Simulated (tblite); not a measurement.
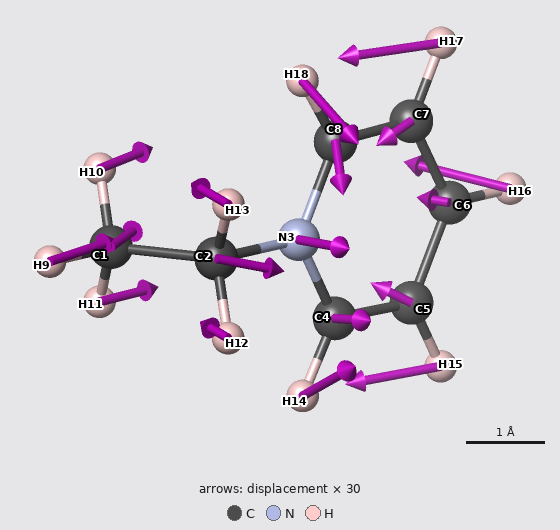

This is a relaxation of C7H10N (charge +1). The starting structure is drawn; purple arrows show the displacements, magnified 30 times. The two geometries are superimposed by the best rigid fit.

The picture is a ball-and-stick view, seen at a tilt.

These are results of GFN2-xTB geometry optimisation, gas phase in tblite, not measurements. 

### Describe the change and its energy.

The largest move after the best rigid fit is that of H16, 0.052 Å. Largest moves by element: H 0.052 Å, N 0.040 Å, C 0.033 Å. Among the contacts that change: C2–N3 1.493 → 1.456 Å, C1–C2 1.504 → 1.526 Å, N3–C8 1.359 → 1.337 Å, C2–H12 1.109 → 1.091 Å. Bond angles that change, for instance: C1–C2–H13 112.8° → 110.0°. After 32 geometry steps the energy has fallen by 6.03 kJ/mol.

The GFN2-xTB geometry optimisation behind this (18 atoms in its input) took 0.82 s (wall time) on one thread of AMD EPYC, with a peak memory of 0.18 GiB. The host was shared, so the time is rough.
